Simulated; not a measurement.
# Current across vacuum gaps: Ag(110) / 4.0 Å vacuum / Ag(110) and others

Wanted: the decay constant and apparent barrier from a series of gaps about Ag(110) / 4.0 Å vacuum / Ag(110).

Calculated with an electronic-structure code; plane-wave DFT, PBE, PAW files; density and current solved under bias between two reservoirs (Landauer), atoms on ideal sites; PAW set soft_1.

### Step 1. The starting structure

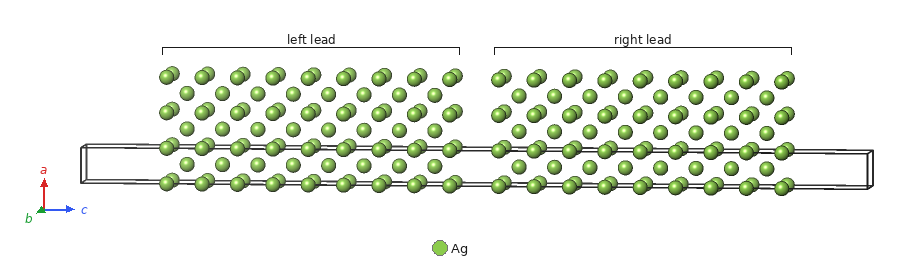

The starting structure, seen from the side, with the c axis across the page (silver green). 3×1×1 cells are drawn. Some periodic images of atoms are drawn too.

The cell holds 34 atoms: 34 Ag. Its edges and angles: a = 2.889 Å, b = 4.086 Å, c = 64.230 Å, α = 90.0°, β = 90.0°, γ = 90.0°. It derives from Ag. Regions: left lead, 17 atoms (17 Ag); right lead, 17 atoms (17 Ag). Vacuum lies along c.

### Step 2. The sweep at 4.0 Å

The density is solved on a 7×5 mesh with one point along the slab's normal, since vacuum closes the cell; the transmission takes a finer 14×10 mesh, because tunnelling weighs small parts of the zone. The current is taken at 300 K, and the energy step of 0.036 eV resolves that Fermi function; the density is filled with the wider smearing of 0.1 eV, which the coarser mesh needs. The outer part of each lead acts as a reservoir.

input.yaml

```yaml
crystal:
  lattice:
    - [2.8893797293, 0.0, 0.0]
    - [0.0, 4.0862, 0.0]
    - [0.0, 0.0, 64.2300756686]
  atoms:
    - { symbol: Ag, position: [0.0, 0.0, 0.1089832127] }
    - { symbol: Ag, position: [0.5, 0.5, 0.1314756331] }
    - { symbol: Ag, position: [0.0, 0.0, 0.1539680535] }
    - { symbol: Ag, position: [0.5, 0.5, 0.1764604739] }
    - { symbol: Ag, position: [0.0, 0.0, 0.1989528943] }
    - { symbol: Ag, position: [0.5, 0.5, 0.2214453148] }
    - { symbol: Ag, position: [0.0, 0.0, 0.2439377352] }
    - { symbol: Ag, position: [0.5, 0.5, 0.2664301556] }
    - { symbol: Ag, position: [0.0, 0.0, 0.288922576] }
    - { symbol: Ag, position: [0.5, 0.5, 0.3114149964] }
    - { symbol: Ag, position: [0.0, 0.0, 0.3339074168] }
    - { symbol: Ag, position: [0.5, 0.5, 0.3563998372] }
    - { symbol: Ag, position: [0.0, 0.0, 0.3788922576] }
    - { symbol: Ag, position: [0.5, 0.5, 0.401384678] }
    - { symbol: Ag, position: [0.0, 0.0, 0.4238770984] }
    - { symbol: Ag, position: [0.5, 0.5, 0.4463695188] }
    - { symbol: Ag, position: [0.0, 0.0, 0.4688619392] }
    - { symbol: Ag, position: [0.0, 0.0, 0.5311380608] }
    - { symbol: Ag, position: [0.5, 0.5, 0.5536304812] }
    - { symbol: Ag, position: [0.0, 0.0, 0.5761229016] }
    - { symbol: Ag, position: [0.5, 0.5, 0.598615322] }
    - { symbol: Ag, position: [0.0, 0.0, 0.6211077424] }
    - { symbol: Ag, position: [0.5, 0.5, 0.6436001628] }
    - { symbol: Ag, position: [0.0, 0.0, 0.6660925832] }
    - { symbol: Ag, position: [0.5, 0.5, 0.6885850036] }
    - { symbol: Ag, position: [0.0, 0.0, 0.711077424] }
    - { symbol: Ag, position: [0.5, 0.5, 0.7335698444] }
    - { symbol: Ag, position: [0.0, 0.0, 0.7560622648] }
    - { symbol: Ag, position: [0.5, 0.5, 0.7785546852] }
    - { symbol: Ag, position: [0.0, 0.0, 0.8010471057] }
    - { symbol: Ag, position: [0.5, 0.5, 0.8235395261] }
    - { symbol: Ag, position: [0.0, 0.0, 0.8460319465] }
    - { symbol: Ag, position: [0.5, 0.5, 0.8685243669] }
    - { symbol: Ag, position: [0.0, 0.0, 0.8910167873] }
kpoints:
  mp_grid: { grid: [7, 5, 1] }
hamiltonian:
  xc: pbe
  pseudopotentials: { kind: paw, paw: { folder: soft_1 } }
scf:
  occupations: { method: fermi_dirac, width: 0.1 }
  max_iter: 80
output:
  current_voltage:
    leads: [[7, 9], [24, 26]]
    bias: [0.4, 0.8]
    kmesh: [14, 10]
    de: 0.036
    electrode_ends: [16, 17]
  write_potential: true
  write_density: true
  volumetric_format: npy
  elf: true
```

On the command line:

```sh
dft run input.yaml --threads 4 --pin off --max-ram 15360MiB --backend cpu --events-out ev --progress --plain --runs-dir out
```

Numbers of over 12 decimals in the logs are rounded to 6 here.

Log:

```text
Engine: dft, aarch64-unknown-linux-gnu
Pseudopotentials: kind: paw
Pseudopotential: Ag, paw, valence charge 19, recommended cutoff 420 eV (normal), soft_1/Ag.paw
Functional definition: PBE
  parameter kappa = 0.804
  parameter beta = 0.066725
  exchange = pbe_x(kappa = kappa, mu = beta*pi^2/3)
  correlation = pbe_c(beta = beta)
Crystal: 34 atoms, lattice volume = 758.338 Å³
Basis set: ecut = 420 eV, 14827 PW (Γ)
Bands: 388, of which v1, the nominal top of the filled ones, is band 323 counted from 1 (322 counted from 0)
Symmetry: 8 space group operations
Space group: Pmmm (ITA 47), of the structure as read, at distance tolerance 9.1e-5 Å
k-points: 12 of 35
Non-local potential: Ag, projectors of the file, l = 0: 3, l = 1: 2, l = 2: 2, l = 3: 1
PAW form: soft (Blöchl's): semilocal exchange-correlation on the pseudo side does not see the compensation charge
PAW one-centre angular grid: Ag, 590 points (default); XC on 64 Gauss nodes
Initial density: superposition of atomic densities (neutral atoms: chi_scale 0, normalization atom)
Initial wavefunctions: pseudopotential atomic-orbital guess
Functional: x = pbe(κ = 0.804, μ = 0.219515), c = pbe(β = 0.066725)
SCF iter   1: F=—  HF=-258086.251240 eV  |F-HF|=—  |Δ(HF+E_count)|=         —  Δρ=5.93e-2  dr2=2.95e1  ethr=3.10e-3  ⟨swp⟩=5.3  Hψ=14924  notcnv=0  defer=295
preconditioner: auto → LDOS  [metal: Δε(μ)=0.036 eV  Ē_g=9.793 eV  σ=0.100 eV  W_gap=0.09  n_scr=206 (ndim 8)  ℏωp=26.1 eV  f_vac=0.220  D(μ)=8.76/eV (n_scr^D=28)  β→1.0]
SCF iter   2: F=—  HF=-258093.258240 eV  |F-HF|=—  |Δ(HF+E_count)|=    7.01e0  Δρ=8.72e-2  dr2=4.69e1  ethr=3.10e-3  ⟨swp⟩=2.8  Hψ=9720  notcnv=0  defer=546
SCF iter   3: F=—  HF=-258078.788785 eV  |F-HF|=—  |Δ(HF+E_count)|=    1.45e1  Δρ=1.61e-2  dr2=1.39e0  ethr=3.10e-3  ⟨swp⟩=2.8  Hψ=8412  notcnv=0  defer=553
SCF iter   4: F=—  HF=-258078.421434 eV  |F-HF|=—  |Δ(HF+E_count)|=   3.67e-1  Δρ=1.49e-3  dr2=1.81e-2  ethr=2.15e-4  ⟨swp⟩=2.3  Hψ=8478  notcnv=0  defer=550
SCF iter   5: F=—  HF=-258078.419813 eV  |F-HF|=—  |Δ(HF+E_count)|=   1.62e-3  Δρ=6.40e-4  dr2=2.85e-3  ethr=2.80e-6  ⟨swp⟩=2.9  Hψ=8751  notcnv=0  defer=550
SCF iter   6: F=—  HF=-258078.419920 eV  |F-HF|=—  |Δ(HF+E_count)|=   1.07e-4  Δρ=1.64e-4  dr2=1.60e-4  ethr=4.41e-7  ⟨swp⟩=2.1  Hψ=7709  notcnv=0  defer=550
SCF iter   7: F=—  HF=-258078.419980 eV  |F-HF|=—  |Δ(HF+E_count)|=   5.95e-5  Δρ=5.71e-5  dr2=3.25e-5  ethr=2.47e-8  ⟨swp⟩=2.6  Hψ=7875  notcnv=0  defer=550
SCF iter   8: F=—  HF=-258078.420679 eV  |F-HF|=—  |Δ(HF+E_count)|=   7.00e-4  Δρ=9.73e-6  dr2=6.47e-7  ethr=5.04e-9  ⟨swp⟩=2.1  Hψ=6585  notcnv=0  defer=550
SCF iter   9: F=—  HF=-258078.420680 eV  |F-HF|=—  |Δ(HF+E_count)|=   5.50e-7  Δρ=5.80e-6  dr2=2.47e-7  ethr=1.55e-11  ⟨swp⟩=13.7  Hψ=22215  notcnv=0
SCF iter  10: F=-258078.420680 eV  HF=-258078.420680 eV  |F-HF|=4.57e-9  |Δ(HF+E_count)|=   1.25e-8  Δρ=2.07e-6  dr2=3.44e-8  ethr=1.55e-11  ⟨swp⟩=4.9  Hψ=11956  notcnv=0
SCF 1 converged in 10 iterations: F = -258078.420680 eV  dr2 = 3.44e-8
  greatest PAW one-centre occupation: 1.001 electrons in one spin orbital (limit 2), on the Ag atom at site 26 (counted from 0), in its partial waves of l = 0
bias +0 V, iteration  1: dr2 4.33e-2 eV, mean Fermi level 12.2528 eV
bias +0 V, iteration  2: dr2 1.02e-2 eV, mean Fermi level 12.2479 eV
bias +0 V, iteration  3: dr2 3.97e-4 eV, mean Fermi level 12.2510 eV
bias +0 V, iteration  4: dr2 2.44e-5 eV, mean Fermi level 12.2520 eV
bias +0 V, iteration  5: dr2 2.30e-6 eV, mean Fermi level 12.2525 eV
bias +0 V, iteration  6: dr2 1.06e-7 eV, mean Fermi level 12.2527 eV
bias +0 V, iteration  7: dr2 2.06e-8 eV, mean Fermi level 12.2528 eV
bias +0.4 V, iteration  1: dr2 2.60e1 eV, mean Fermi level 12.2445 eV
bias +0.4 V, iteration  2: dr2 2.24e0 eV, mean Fermi level 12.2490 eV
bias +0.4 V, iteration  3: dr2 3.51e-2 eV, mean Fermi level 12.2525 eV
bias +0.4 V, iteration  4: dr2 1.49e-4 eV, mean Fermi level 12.2525 eV
bias +0.4 V, iteration  5: dr2 5.89e-5 eV, mean Fermi level 12.2526 eV
bias +0.4 V, iteration  6: dr2 2.57e-5 eV, mean Fermi level 12.2527 eV
bias +0.4 V, iteration  7: dr2 7.96e-7 eV, mean Fermi level 12.2526 eV
bias +0.4 V, iteration  8: dr2 1.87e-7 eV, mean Fermi level 12.2527 eV
bias +0.4 V, iteration  9: dr2 3.00e-8 eV, mean Fermi level 12.2527 eV
bias +0.8 V, iteration  1: dr2 1.17e-2 eV, mean Fermi level 12.2485 eV
bias +0.8 V, iteration  2: dr2 2.51e-3 eV, mean Fermi level 12.2474 eV
bias +0.8 V, iteration  3: dr2 3.47e-4 eV, mean Fermi level 12.2471 eV
bias +0.8 V, iteration  4: dr2 2.83e-5 eV, mean Fermi level 12.2469 eV
bias +0.8 V, iteration  5: dr2 2.17e-6 eV, mean Fermi level 12.2470 eV
bias +0.8 V, iteration  6: dr2 1.61e-6 eV, mean Fermi level 12.2470 eV
bias +0.8 V, iteration  7: dr2 3.34e-8 eV, mean Fermi level 12.2469 eV
transmission: 136 of 1344 steps passed
transmission: 276 of 1344 steps passed
[...]
transmission: 1344 of 1344 steps passed
WARN: The output density's exchange-correlation potential varies sharply where the density is thin. Do not read a vacuum level from v_tot or v_xc, or from such a field of the output density. On a cell that repeats whose density bears no net charge and no dipole along the vacuum's axis use v_es (v_loc + v_h of the components); under efield.dipole_correction with no amplitude use v_es + v_field, which holds any externa [...]
SCF converged after 10 iterations
Free energy (F): -258078.420680 eV
Harris-Foulkes:  -258078.420680 eV  (|F-HF|=4.57e-9)
Internal energy: -258078.171860 eV  (E = F + TS)
E sigma→0 (E₀):  -258078.296270 eV
Entropy (-TS):   -0.248820 eV (-7.318 meV/atom)
Fermi energy:    12.244354 eV
--- Per-component energies (eV) ---
  E_band       = -11255.262465
  E_kinetic    = 15907.176423
  E_local      = -1170299.993361  (includes V_loc(G=0)·N_el)
  E_nonlocal   = 1079.911402
  E_hartree    = 582956.158907
  E_xc         = -5407.003351
  E_vxc        = -6843.478429  (∫ρ·V_xc dr)
  E_paw        = -134487.351705  (= ΣΔE_a)
  E_vpaw       = -17011.319867  (= ΣTr[D̂ρ^β])
  E_aug_tail   = 0.012675  (compensation charges beyond the density's cutoff)
  E_ewald      = 452172.917150
  E_smearing   = -0.248820  (= −TS)
  E_closure    = -0.000000  (closes the sum)
  Σ components = -258078.420680   (vs F -258078.420680, Δ=0.00e0)
--- Band table (eV; the first three rows and the last of 12) ---
  k-point 0: bands = [... 319 lower, 9.7926, 10.3165, 10.5142, 11.1158, 11.3850, 12.0251, 12.3651, 13.0318, ... 61 higher]
  k-point 1: bands = [... 319 lower, 9.7240, 10.3580, 10.5381, 11.2247, 11.4839, 11.9627, 11.9661, 12.1605, ... 61 higher]
  k-point 2: bands = [... 319 lower, 9.5031, 9.8595, 9.8740, 10.0682, 10.1104, 10.3525, 10.3752, 10.7235, ... 61 higher]
  k-point 11: bands = [... 319 lower, 13.1492, 13.4359, 13.4566, 13.7670, 13.8392, 14.1217, 14.1508, 14.4608, ... 61 higher]
--- Current–voltage curve ---
  leads      : [7, 9] from 7.00 to 30.12 and [24, 26] from 34.12 to 57.23 Å, reservoirs outside 21.71 and 42.52
  electrodes : end at 30.12 and 34.12 Å
  density    : 406 bands, filled at a thermal energy of 1.000e-1 eV; current at 300 K
  bias (V)   current (A)   every other point   every other energy   edges, levels   drop (V)   electrons moved   misfit (meV)   iterations
        +0      0.0000e0            0.0000e0             0.0000e0        0.0000e0     +0.000            0.00e0           65.0   7
      +0.4     9.1293e-6           8.8899e-6            9.1313e-6      4.8595e-10     +0.328           8.91e-3           71.5   9
      +0.8     1.7772e-5           1.7491e-5            1.7779e-5       3.1837e-9     +0.663           1.83e-2           78.8   7
  At 0 V the conductance is 2.3443e-5 S, 1.9856e14 S/m².
```

It took 20 min on 4 threads of Arm Neoverse V2, shared host; peak memory 9.1 GiB.

Reading the cycles: dr2 is the Hartree energy of the density residual (eV), the measure of convergence; HF is the Harris–Foulkes estimate of the energy, which meets the free energy F at convergence.

Numbers from this step:

| Quantity | Value |
| --- | --- |
| free energy | -258078.4207 eV |
| energy at zero smearing | -258078.2963 eV |
| Fermi energy | 12.24 eV |
| conductance at 0 V | 1.99e14 S/m² |
| conductance at 0 V per cell | 0.3026 G₀ |
| current at 0.4 V | 9.13e-6 A |
| voltage drop at 0.4 V | 0.3283 V |
| current at 0.8 V | 1.78e-5 A |
| voltage drop at 0.8 V | 0.6628 V |
| cell area | 11.81 Å² |
| I/V at the lowest positive bias, per cell | 0.2946 G₀ |

Cell area 11.807 Å². The current through one cell, I by bias:

| bias (V) | current through one cell, I (μA) |
| --- | --- |
| 0.000 | 0 |
| 0.400 | 9.13 |
| 0.800 | 17.8 |

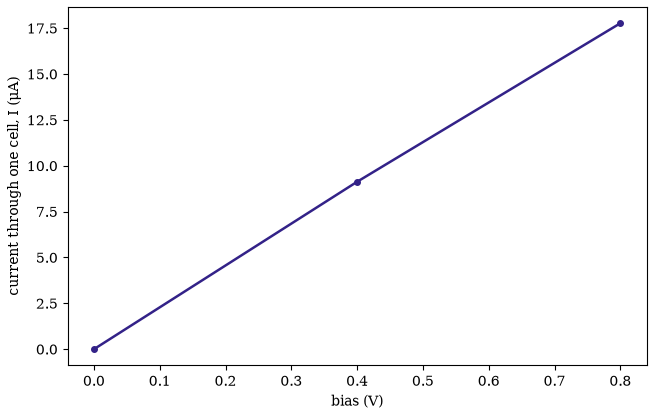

Current through one cell, I, plotted against bias.

Curves for up to five of the biases; the window between the two Fermi levels is ±V/2. Transmission per spin, zone mean against energy, zero at the mean Fermi level; read off at these points:

| energy (eV) | 0 V | 0.4 V | 0.8 V |
| --- | --- | --- | --- |
| -0.684 | - | - | 0.224 |
| -0.612 | - | - | 0.205 |
| -0.540 | - | - | 0.232 |
| -0.432 | - | 0.235 | 0.230 |
| -0.360 | - | 0.230 | 0.247 |
| -0.288 | 0.246 | 0.252 | 0.268 |
| -0.216 | 0.276 | 0.278 | 0.257 |
| -0.144 | 0.290 | 0.285 | 0.263 |
| -0.108 | 0.274 | 0.286 | 0.269 |
| -0.036 | 0.291 | 0.291 | 0.292 |
| 0.000 | 0.304 | 0.305 | 0.276 |
| 0.036 | 0.312 | 0.305 | 0.304 |
| 0.108 | 0.312 | 0.314 | 0.297 |
| 0.144 | 0.322 | 0.315 | 0.305 |
| 0.216 | 0.327 | 0.323 | 0.311 |
| 0.288 | 0.340 | 0.327 | 0.313 |
| 0.360 | - | 0.337 | 0.332 |
| 0.432 | - | 0.345 | 0.340 |
| 0.540 | - | - | 0.340 |
| 0.612 | - | - | 0.367 |
| 0.684 | - | - | 0.369 |

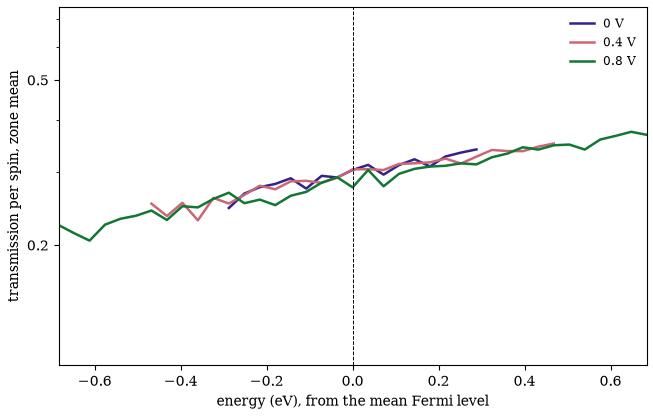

Transmission per spin, zone mean against energy.

Table of open channels of the leads at 0 V, zone mean by energy, zero at the Fermi level:

| energy (eV) | channels left | channels right |
| --- | --- | --- |
| -0.288 | 1.34 | 1.34 |
| -0.252 | 1.36 | 1.36 |
| -0.216 | 1.36 | 1.36 |
| -0.180 | 1.39 | 1.39 |
| -0.144 | 1.45 | 1.45 |
| -0.108 | 1.39 | 1.39 |
| -0.072 | 1.42 | 1.42 |
| -0.036 | 1.41 | 1.41 |
| 0.000 | 1.42 | 1.42 |
| 0.036 | 1.42 | 1.42 |
| 0.072 | 1.39 | 1.39 |
| 0.108 | 1.42 | 1.42 |
| 0.144 | 1.42 | 1.42 |
| 0.180 | 1.39 | 1.39 |
| 0.216 | 1.42 | 1.42 |
| 0.252 | 1.42 | 1.42 |
| 0.288 | 1.42 | 1.42 |

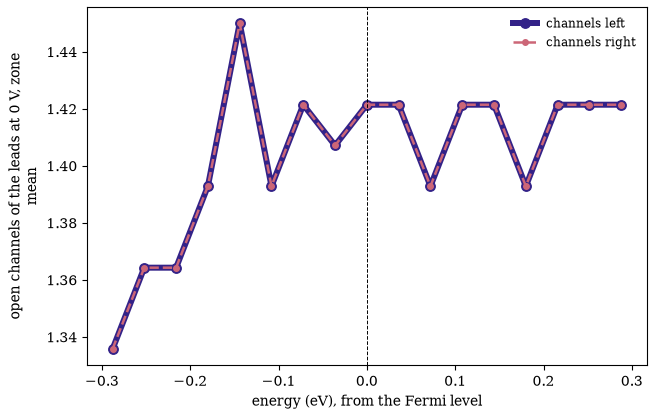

Open channels of the leads at 0 V, zone mean, plotted against energy.

Table of Hartree potential energy less that at 0 V, planar mean by z:

| z (Å) | 0.4 V (eV) | 0.8 V (eV) |
| --- | --- | --- |
| 0 | -0.00582 | -0.00702 |
| 5 | 0.162 | 0.334 |
| 10 | 0.188 | 0.377 |
| 15 | 0.172 | 0.345 |
| 20 | 0.171 | 0.340 |
| 25 | 0.163 | 0.329 |
| 30 | 0.158 | 0.326 |
| 35 | -0.142 | -0.284 |
| 40 | -0.162 | -0.331 |
| 45 | -0.167 | -0.341 |
| 50 | -0.177 | -0.361 |
| 55 | -0.192 | -0.387 |
| 60 | -0.148 | -0.299 |

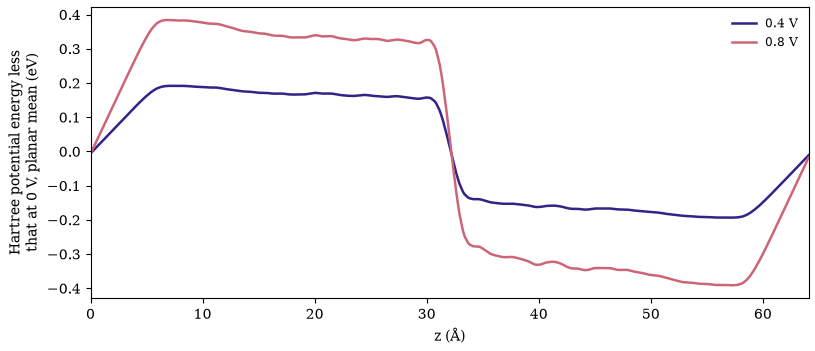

Hartree potential energy less that at 0 V, planar mean, plotted against z.

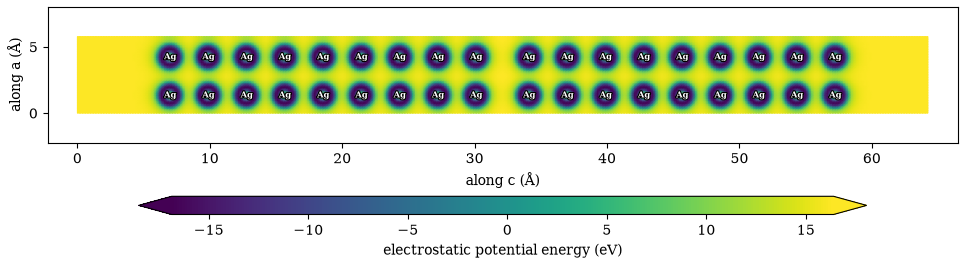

Electrostatic potential energy in the ca plane at fractional y = 0.000, with atoms of Ag within 0.2 Å of it. With pseudopotentials it is smooth inside the atoms' cores, unlike the true potential. The map starts off the cell's origin, so that atoms lie inside it.

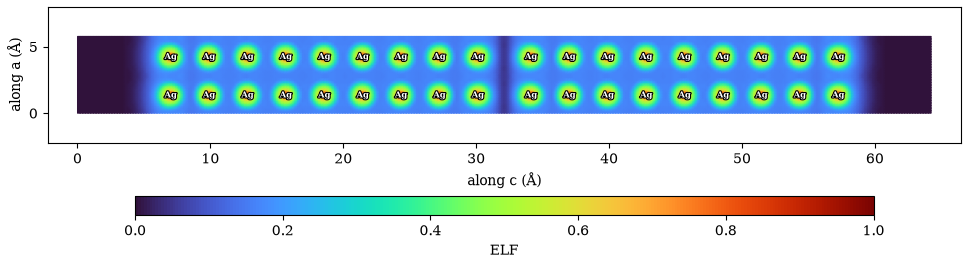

ELF in the ca plane at fractional y = 0.000, with atoms of Ag within 0.2 Å of it. It is the smooth field of the valence electrons, not physical close to the nuclei. The map starts off the cell's origin, so that atoms lie inside it.

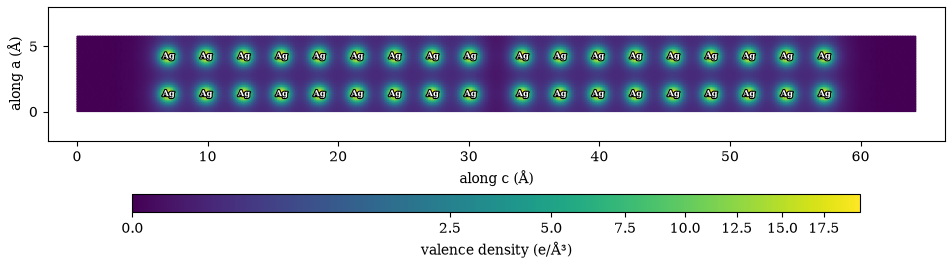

Valence density in the ca plane at fractional y = 0.000, with atoms of Ag within 0.2 Å of it. It is the smooth field of the valence electrons, not physical close to the nuclei. The map starts off the cell's origin, so that atoms lie inside it. The colour scale is stretched toward low values.

I/V at 0.4 V is 0.2946 G0 per cell.

By hand: at 0.8 V the transmission averages 0.287 per spin between −V/2 and V/2, so I ≈ G0 T V = 7.748×10⁻⁵ S × 0.287 × 0.8 V = 1.8e-5 A, against 1.8e-5 A from the program's sum.

(Continued in part 2 of 2.)

[Logs are printed without paths, hosts, clocks, repeated set-up lines and the standing remarks that a program may print on its own settings, such as how far it seeks lower states.]

[Hosts, paths, dates, database ids (printed as entryN), source tags and the programs' standing remarks are cut or masked in the printed files.]
